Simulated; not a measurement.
## HfOs (Pm-3m): Grüneisen parameters

Does HfOs (Pm-3m) expand much on heating, by its phonons?

Calculated with an electronic-structure code; DFT PBEsol, scalar-relativistic, plane waves, PAW; PAW set soft_1.

### 1. The starting structure

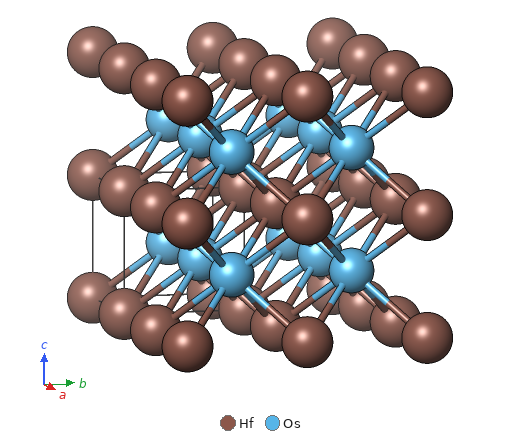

Start, viewed slightly off an axis; hafnium brown, osmium blue. 3×2×2 cells are drawn. Some periodic images of atoms are drawn too.

### 2. Phonons on a q mesh

The cell comes from relaxations at this level that are not shown. Stability and thermal properties need the whole zone. Linear response on a 4×4×4 q mesh gives force constants as far as a supercell of that size would.

File input.yaml:

```yaml
crystal:
  lattice:
    - [3.2245294961, 0.0, 0.0]
    - [0.0, 3.2245294961, 0.0]
    - [0.0, 0.0, 3.2245294961]
  atoms:
    - { symbol: Hf, position: [0.0, 0.0, 0.0] }
    - { symbol: Os, position: [0.5, 0.5, 0.5] }
kpoints:
  mp_grid: { grid: [16, 16, 16] }
hamiltonian:
  xc: pbesol
  pseudopotentials: { kind: paw, paw: { folder: soft_1 }, xc_functional: pbe }
scf:
  occupations: { method: methfessel_paxton, width: 0.2 }
output:
  eigenvalues: true
phonons:
  method: dfpt
  qmesh: [4, 4, 4]
  temperatures: { t_max: 1000, t_step: 50 }
  qpath:
    path:
      - [[0.0, 0.0, 0.0], [0.0, 0.5, 0.0], [0.5, 0.5, 0.0], [0.0, 0.0, 0.0], [0.5, 0.5, 0.5], [0.0, 0.5, 0.0]]
      - [[0.5, 0.5, 0.5], [0.5, 0.5, 0.0]]
    npoints: 10
```

Command:

```console
$ dft run input.yaml --threads 4 --pin off --max-ram 10240MiB --backend cpu --events-out ev --progress --plain --runs-dir out
```

Numbers of over 12 decimals in the logs are rounded to 6 here.

Log:

```text
Engine: dft, aarch64-unknown-linux-gnu
Pseudopotentials: kind: paw
Pseudopotential: Hf, paw, valence charge 26, recommended cutoff 420 eV (normal), soft_1/Hf.paw
Pseudopotential: Os, paw, valence charge 16, recommended cutoff 420 eV (normal), soft_1/Os.paw
Functional definition: PBEsol
  exchange = pbesol_x
  correlation = pbesol_c
Crystal: 2 atoms, lattice volume = 33.527 Å³
Basis set: ecut = 420 eV, 691 PW (Γ), exchange–correlation on 48×48×48 points (8 copies of the dense FFT grid, shifted against one another)
Bands: 26, of which v1, the nominal top of the filled ones, is band 21 counted from 1 (20 counted from 0)
Symmetry: 48 space group operations
k-points: 165 of 4096
Non-local potential: Hf, projectors of the file, l = 0: 3, l = 1: 2, l = 2: 2, l = 3: 3
Non-local potential: Os, projectors of the file, l = 0: 3, l = 1: 2, l = 2: 2, l = 3: 1
PAW form: soft (Blöchl's): semilocal exchange-correlation on the pseudo side does not see the compensation charge
PAW frozen core: Hf, regenerated for the run's functional, and the local potential with it (the file was generated under x = pbe(κ = 0.804, μ = 0.219515), c = pbe(β = 0.066725))
PAW frozen core: Os, regenerated for the run's functional, and the local potential with it (the file was generated under x = pbe(κ = 0.804, μ = 0.219515), c = pbe(β = 0.066725))
PAW one-centre angular grid: Hf, 590 points (default); XC on 64 Gauss nodes
PAW one-centre angular grid: Os, 590 points (default); XC on 64 Gauss nodes
Initial density: superposition of atomic densities (chi_scale 0.1, normalization cell, long waves kept (reshape's long-wave potential 0.00 eV rms))
Initial wavefunctions: pseudopotential atomic-orbital guess
Functional: x = pbesol(κ = 0.804, μ = 0.123457), c = pbesol(β = 0.046)
SCF iter   1: F=—  HF=-26855.059991 eV  |F-HF|=—  |Δ(HF+E_count)|=         —  Δρ=1.67e-1  dr2=1.63e1  ethr=3.10e-3  ⟨swp⟩=4.7  Hψ=15679  notcnv=0
preconditioner: auto → Kerker (q_TF=auto, 2.833 Å⁻¹)  [metal: Δε(μ)=0.028 eV  Ē_g=16.509 eV  σ=0.200 eV  W_gap=0.12  n_scr=18 (ndim 8)  ℏωp=36.3 eV  f_vac=0.000  D(μ)=0.88/eV (n_scr^D=6)]
SCF iter   2: F=—  HF=-26853.253897 eV  |F-HF|=—  |Δ(HF+E_count)|=    1.81e0  S|Δr|=    0.00e0  Δρ=9.27e-2  dr2=5.12e0  ethr=3.10e-3  ⟨swp⟩=2.9  Hψ=9271  notcnv=0  defer=115
SCF iter   3: F=—  HF=-26852.525068 eV  |F-HF|=—  |Δ(HF+E_count)|=   7.29e-1  S|Δr|=    0.00e0  Δρ=1.51e-2  dr2=1.19e-1  ethr=3.10e-3  ⟨swp⟩=2.2  Hψ=7375  notcnv=0  defer=115
SCF iter   4: F=—  HF=-26852.426244 eV  |F-HF|=—  |Δ(HF+E_count)|=   9.88e-2  S|Δr|=    0.00e0  Δρ=9.56e-3  dr2=2.71e-2  ethr=2.83e-4  ⟨swp⟩=2.1  Hψ=8711  notcnv=0  defer=81
SCF iter   5: F=—  HF=-26852.424285 eV  |F-HF|=—  |Δ(HF+E_count)|=   1.96e-3  S|Δr|=    0.00e0  Δρ=2.80e-3  dr2=1.70e-3  ethr=6.46e-5  ⟨swp⟩=2.0  Hψ=7571  notcnv=0  defer=81
SCF iter   6: F=—  HF=-26852.423884 eV  |F-HF|=—  |Δ(HF+E_count)|=   4.01e-4  S|Δr|=    0.00e0  Δρ=5.83e-4  dr2=4.97e-5  ethr=4.06e-6  ⟨swp⟩=2.0  Hψ=7327  notcnv=0  defer=81
SCF iter   7: F=—  HF=-26852.423853 eV  |F-HF|=—  |Δ(HF+E_count)|=   3.03e-5  S|Δr|=    0.00e0  Δρ=9.87e-5  dr2=2.17e-6  ethr=1.18e-7  ⟨swp⟩=2.3  Hψ=6680  notcnv=0  defer=81
SCF iter   8: F=—  HF=-26852.423862 eV  |F-HF|=—  |Δ(HF+E_count)|=   8.77e-6  S|Δr|=    0.00e0  Δρ=4.71e-5  dr2=7.92e-7  ethr=5.16e-9  ⟨swp⟩=2.2  Hψ=6797  notcnv=0  defer=81
SCF iter   9: F=—  HF=-26852.423862 eV  |F-HF|=—  |Δ(HF+E_count)|=   2.89e-7  S|Δr|=    0.00e0  Δρ=1.20e-5  dr2=3.65e-8  ethr=1.89e-9  ⟨swp⟩=2.0  Hψ=6296  notcnv=0  defer=81
SCF iter  10: F=—  HF=-26852.423862 eV  |F-HF|=—  |Δ(HF+E_count)|=   1.15e-8  S|Δr|=    0.00e0  Δρ=7.28e-7  dr2=8.34e-11  ethr=8.69e-11  ⟨swp⟩=2.1  Hψ=7179  notcnv=0  defer=81
SCF iter  11: F=-26852.423862 eV  HF=-26852.423862 eV  |F-HF|=0.00e0  |Δ(HF+E_count)|=  1.31e-10  S|Δr|=    0.00e0  Δρ=1.24e-7  dr2=2.77e-12  ethr=1.00e-12  ⟨swp⟩=9.5  Hψ=24345  notcnv=0
SCF 1 converged in 11 iterations: F = -26852.423862 eV  dr2 = 2.77e-12
  greatest PAW one-centre occupation: 1.000 electrons in one spin orbital (limit 2), on the Os atom at site 1 (counted from 0), in its partial waves of l = 0
Initial density: read from a saved state, or passed on in memory by an earlier SCF of this step, an earlier step, the calling program or the single point that the run made first
iter 1 solved again at ethr=4.59e-9 eV; its pass at ethr=3.10e-3 eV (dr2=1.93e-6 eV) is discarded
SCF iter   1: F=—  HF=-26852.423862 eV  |F-HF|=—  |Δ(HF+E_count)|=         —  Δρ=2.75e-7  dr2=2.24e-11  ethr=4.59e-9  ⟨swp⟩=4.4  Hψ=32935  notcnv=0
eigensolver tolerance schedule: the retry pair's looser diagonalisation over-reported the residual by 85983.30 of it (diagonalisation noise at 0.15 of the residual, at the tolerance the schedule requests for it); recorded, not acted on — ethr = c·dr2/N_el stays at c = 1.0e-1
preconditioner: auto → Kerker (q_TF=auto, 2.833 Å⁻¹)  [metal: Δε(μ)=0.082 eV  Ē_g=15.140 eV  σ=0.200 eV  W_gap=0.33  n_scr=18 (ndim 8)  ℏωp=36.3 eV  f_vac=0.000  D(μ)=0.28/eV (n_scr^D=0)]
SCF iter   2: F=-26852.423862 eV  HF=-26852.423862 eV  |F-HF|=0.00e0  |Δ(HF+E_count)|=   2.48e-7  S|Δr|=    0.00e0  Δρ=1.38e-7  dr2=4.06e-12  ethr=1.00e-12  ⟨swp⟩=5.1  Hψ=23393  notcnv=0
SCF 2 converged in 2 iterations: F = -26852.423862 eV  dr2 = 4.06e-12
phonons: the bands overlap, so this run is a metal and interpolates without the dipole-dipole term. If the crystal is really an insulator or semiconductor, its LO-TO splitting is missing
NSCF: frozen V_eff on 165 k-points
NSCF: frozen V_eff on 405 k-points
DFPT response loops at q = (0, 0, 0) (fractional): preconditioner auto → Kerker (q_TF=auto, 2.833 Å⁻¹) (partly filled bands, converged f_vac=0.000); β = 1.00, the filter's whole step (`scf.mixing.beta` (0.50) is not read by the response loops under this deck's `scf.mixing.preconditioner`; to damp them name `kerker` or `kerker_dos`, under which they read `scf.mixing.beta`, and type it under 1.00, their step now; both keys bind the ground state too); Broyden in place of MSR1
NSCF: frozen V_eff on 2592 k-points
DFPT response loops at q = (0, 0, 0.25) (fractional): mixed as the last ones told, above
NSCF: frozen V_eff on 1458 k-points
DFPT response loops at q = (0, 0, -0.5) (fractional): mixed as the last ones told, above
NSCF: frozen V_eff on 4608 k-points
DFPT response loops at q = (0, 0.25, 0.25) (fractional): mixed as the last ones told, above
NSCF: frozen V_eff on 2592 k-points
DFPT response loops at q = (0, 0.25, -0.5) (fractional): mixed as the last ones told, above
NSCF: frozen V_eff on 1458 k-points
DFPT response loops at q = (0, -0.5, -0.5) (fractional): mixed as the last ones told, above
NSCF: frozen V_eff on 4352 k-points
DFPT response loops at q = (0.25, 0.25, 0.25) (fractional): mixed as the last ones told, above
NSCF: frozen V_eff on 4608 k-points
DFPT response loops at q = (0.25, 0.25, -0.5) (fractional): mixed as the last ones told, above
NSCF: frozen V_eff on 2592 k-points
DFPT response loops at q = (0.25, -0.5, -0.5) (fractional): mixed as the last ones told, above
NSCF: frozen V_eff on 810 k-points
DFPT response loops at q = (-0.5, -0.5, -0.5) (fractional): mixed as the last ones told, above
SCF converged after 11 iterations
Stability not checked: this state was not tested for a lower state beside it, because cold or Methfessel-Paxton smearing, or corrected tetrahedra, fill the levels in a way that the test cannot read (fill_not_monotonic; see scf.lower_state_search)
Free energy (F): -26852.423862 eV
Harris-Foulkes:  -26852.423862 eV  (|F-HF|=0.00e0)
Internal energy: -26852.424193 eV  (E = F + TS)
E sigma→0 (E₀):  -26852.423945 eV
Entropy (-TS):   0.000331 eV (0.165 meV/atom)
Fermi energy:    22.763648 eV
--- Per-component energies (eV) ---
  E_band       = 5.588433
  E_kinetic    = 902.973144
  E_local      = -6933.472621  (includes V_loc(G=0)·N_el)
  E_nonlocal   = 267.951366
  E_hartree    = 3294.160677
  E_xc         = -498.147675
  E_vxc        = -501.832757  (∫ρ·V_xc dr)
  E_paw        = -16493.214982  (= ΣΔE_a)
  E_vpaw       = -318.352589  (= ΣTr[D̂ρ^β])
  E_aug_tail   = 0.000555  (compensation charges beyond the density's cutoff)
  E_ewald      = -7394.173711
  E_core_change = 1.499054  (= ΣΔE_core)
  E_smearing   = 0.000331  (= −TS)
  E_closure    = 0.000000  (closes the sum)
  Σ components = -26852.423862   (vs F -26852.423862, Δ=0.00e0)
--- Band table (eV; the first three rows and the last of 165) ---
  k-point 0: bands = [... 17 lower, 17.3865, 21.2200, 21.2200, 21.2200, 25.3457, 25.3457, 28.9754, 28.9754, ... 1 higher]
  k-point 1: bands = [... 17 lower, 17.4562, 21.2075, 21.2075, 21.2493, 25.2202, 25.3853, 28.4220, 28.4220, ... 1 higher]
  k-point 2: bands = [... 17 lower, 17.6549, 21.1743, 21.1743, 21.3353, 24.8670, 25.4856, 27.4858, 27.4858, ... 1 higher]
  k-point 164: bands = [... 17 lower, 19.6055, 20.7298, 20.7298, 20.7298, 23.4701, 23.4701, 27.1637, 29.2337, ... 1 higher]
--- Phonons (Γ-DFPT): 2 representative perturbations + reference (Σ response iterations 6) ---
  ASR residual: 2.059e-5 → 0.000e0 eV/Å²; symmetrization residual: 1.115e-5 eV/Å²
  ASR residual per site (eV/Å²): 2.06e-5 3.40e-6
  Γ frequencies (cm⁻¹): 0.00 0.00 0.00 155.95 155.95 155.95
--- Phonons (arbitrary-q DFPT): 10 irreducible q on the 4×4×4 mesh ---
  q = [0.0000, 0.0000, 0.0000] (star 1, of the zone-centre solve; hermiticity 2.71e-6, symmetrization 2.40e-11): -0.00 0.00 0.00 155.95 155.95 155.95
  q = [0.0000, 0.0000, 0.2500] (star 6, 4 solved perturbations in 4032 linear systems a pass and spin channel, the states on 1296 of 4096 k-point pairs; hermiticity 2.41e-6, symmetrization 5.31e-13): 64.34 64.34 112.33 148.35 148.35 197.91
  q = [0.0000, 0.0000, -0.5000] (star 3, 4 solved perturbations in 2268 linear systems a pass and spin channel, the states on 729 of 4096 k-point pairs; hermiticity 7.92e-14, symmetrization 1.10e-12): 106.13 106.13 137.86 137.86 163.34 219.30
  q = [0.0000, 0.2500, 0.2500] (star 12, 4 solved perturbations in 7056 linear systems a pass and spin channel, the states on 2304 of 4096 k-point pairs; hermiticity 1.21e-6, symmetrization 1.11e-13): 87.46 89.33 144.35 145.04 174.37 177.88
  q = [0.0000, 0.2500, -0.5000] (star 12, 6 solved perturbations on 1296 of 4096 k-point pairs; hermiticity 1.16e-6, symmetrization 8.40e-14): 113.44 124.15 138.90 139.62 172.65 197.86
  q = [0.0000, -0.5000, -0.5000] (star 3, 4 solved perturbations in 2268 linear systems a pass and spin channel, the states on 729 of 4096 k-point pairs; hermiticity 2.17e-6, symmetrization 7.81e-13): 120.02 133.30 133.30 141.33 189.37 189.37
  q = [0.2500, 0.2500, 0.2500] (star 8, 2 solved perturbations on 2176 of 4096 k-point pairs; hermiticity 8.66e-7, symmetrization 2.53e-12): 110.78 110.78 154.59 163.43 168.78 168.78
  q = [0.2500, 0.2500, -0.5000] (star 12, 4 solved perturbations in 7056 linear systems a pass and spin channel, the states on 2304 of 4096 k-point pairs; hermiticity 1.02e-6, symmetrization 5.23e-13): 128.52 141.58 143.33 155.10 173.31 184.65
  q = [0.2500, -0.5000, -0.5000] (star 6, 4 solved perturbations in 4032 linear systems a pass and spin channel, the states on 1296 of 4096 k-point pairs; hermiticity 1.07e-6, symmetrization 6.86e-13): 145.21 145.21 147.36 160.98 184.60 184.60
  q = [-0.5000, -0.5000, -0.5000] (star 1, 2 solved perturbations on 405 of 4096 k-point pairs; hermiticity 3.64e-13, symmetrization 2.26e-12): 169.47 169.47 169.47 172.11 172.11 172.11
  sum rule: each row above includes the acoustic sum rule's correction from the zone centre's row sums; it moved no ω² by more than (0.18 cm⁻¹)²
  mesh force constants: q→R imaginary residual 1.53e-18; ASR residual 2.059e-5 → 0.000e0 eV/Å²; symmetrization residual 8.882e-15 eV/Å²
  interpolated dispersion: 62 rows × 6 modes
  density of states and harmonic sums: on the 20×20×20 q-mesh, interpolated from the force constants of a 4×4×4 supercell (no non-analytic term)
  largest difference from the sums on the solved wave vectors: F 1.27e-2 eV, S 1.67e-5 and C_V 4.01e-6 eV/K
  zero-point energy: 0.053972 eV/cell   skipped modes (ω ≤ 0): 3   left out of the sums: 6.25e-5 of the cell's modes: C_V's classical limit lies that fraction below 3 k_B per atom; for a crystal, a wire or a layer, F and S can be off by more, and a phonons.interpolated_qmesh denser along its periods is the remedy for the sampling
```

Wall time 15 min (4 threads of Arm Neoverse V1, shared host); peak memory 4.9 GiB; 60 min of CPU time.

Numbers from this step:

```yaml
volume_per_atom: 16.76 Å³
gap_on_the_k_mesh: 0 eV
sum_rule_residual_before_enforcement: 2.06e-5 eV/Å²
lowest_frequency_on_the_path: 0 cm⁻¹
point_group: m-3m
highest_frequency_on_the_path_or_at_a_solved_wavevector: 219.3 cm⁻¹
mean_frequency: 145.1 cm⁻¹
debye_temperature_second_moment: 277 K
logarithmic_mean_frequency: 140.2 cm⁻¹
highest_optical_mode_at_the_zone_centre_no_lo_to_term: 155.9 cm⁻¹
lowest_optical_zone_centre_mode: 155.9 cm⁻¹
lowest_mode_on_the_q_mesh_acoustic_modes_at_gamma_apart: 64.34 cm⁻¹
zero_point_energy_per_atom: 26.99 meV
heat_capacity_at_300_k: 23.91 J/(mol atoms K)
vibrational_entropy_at_300_k: 35.36 J/(mol atoms K)
```

Frequencies (cm⁻¹) solved at each irreducible wavevector; negative means imaginary. Frequencies by wavevector, by row:

| q in reciprocal lattice units | star | mode 1 | mode 2 | mode 3 | mode 4 | mode 5 | mode 6 |
| --- | --- | --- | --- | --- | --- | --- | --- |
| 0 0 0 | 1 | 0 | 0 | 0 | 155.9 | 155.9 | 155.9 |
| 0 0 0.25 | 6 | 64.3 | 64.3 | 112.3 | 148.3 | 148.3 | 197.9 |
| 0 0 -0.5 | 3 | 106.1 | 106.1 | 137.9 | 137.9 | 163.3 | 219.3 |
| 0 0.25 0.25 | 12 | 87.5 | 89.3 | 144.3 | 145 | 174.4 | 177.9 |
| 0 0.25 -0.5 | 12 | 113.4 | 124.2 | 138.9 | 139.6 | 172.7 | 197.9 |
| 0 -0.5 -0.5 | 3 | 120 | 133.3 | 133.3 | 141.3 | 189.4 | 189.4 |
| 0.25 0.25 0.25 | 8 | 110.8 | 110.8 | 154.6 | 163.4 | 168.8 | 168.8 |
| 0.25 0.25 -0.5 | 12 | 128.5 | 141.6 | 143.3 | 155.1 | 173.3 | 184.7 |
| 0.25 -0.5 -0.5 | 6 | 145.2 | 145.2 | 147.4 | 161 | 184.6 | 184.6 |
| -0.5 -0.5 -0.5 | 1 | 169.5 | 169.5 | 169.5 | 172.1 | 172.1 | 172.1 |

Symmetry leaves 10 wavevectors to solve. The lowest mode among them, the acoustic zeros apart, lies at q = (0, 0, 0.25) and is real, 64.3 cm⁻¹.

### 3. Relaxing at another volume, volume ratio 0.97

The volume is scaled by 0.97 and held; symmetry leaves nothing to relax, so this is a single point. The modes can then be followed against volume.

input.yaml, the sections that differ from step 2:

```yaml
crystal:
  lattice:
    - [3.1919562641, 0.0, 0.0]
    - [0.0, 3.1919562641, 0.0]
    - [0.0, 0.0, 3.1919562641]
  atoms:
    - { symbol: Hf, position: [0.0, 0.0, 0.0] }
    - { symbol: Os, position: [0.5, 0.5, 0.5] }
output:
  forces: true
  stress: true
  eigenvalues: true
# kpoints, hamiltonian, scf: as in step 2
# phonons: removed
```

Log:

```text
[...]
Crystal: 2 atoms, lattice volume = 32.522 Å³
Basis set: ecut = 420 eV, 619 PW (Γ), exchange–correlation on 48×48×48 points (8 copies of the dense FFT grid, shifted against one another)
Bands: 26, of which v1, the nominal top of the filled ones, is band 21 counted from 1 (20 counted from 0)
Symmetry: 48 space group operations
[...]
k-points: 165 of 4096
[...]
k-point 0: bands = [... 17 lower, 17.9498, 21.9529, 21.9529, 21.9529, 26.2086, 26.2086, 29.9871, 29.9871, ... 1 higher]
  k-point 1: bands = [... 17 lower, 18.0238, 21.9404, 21.9404, 21.9837, 26.0754, 26.2512, 29.4066, 29.4066, ... 1 higher]
  k-point 2: bands = [... 17 lower, 18.2353, 21.9072, 21.9072, 22.0736, 25.7015, 26.3608, 28.4313, 28.4313, ... 1 higher]
  k-point 164: bands = [... 17 lower, 20.3349, 21.4464, 21.4464, 21.4464, 24.3157, 24.3157, 28.1918, 30.2400, ... 1 higher]
[key lines of the parts left out:]
SCF converged after 9 iterations
Free energy (F): -26852.400079 eV
Fermi energy:    23.554124 eV
P = ⅓ Tr σ = 7.7765 GPa (77.765 kbar)
```

Elapsed: 3 s, on 4 threads; peak memory 0.38 GiB; 11 s of CPU time.

Numbers from this step:

| Item | Value |
| --- | --- |
| pressure | 7.777 GPa |
| volume per atom | 16.26 Å³ |

The run ends at a pressure of 7.78 GPa.

(Part 1 of 2 ends here.)

[Logs are printed without paths, hosts, clocks, repeated set-up lines and the standing remarks that a program may print on its own settings, such as how far it seeks lower states.]

[Hosts, paths, dates, database ids (printed as entryN), source tags and the programs' standing remarks are cut or masked in the printed files.]
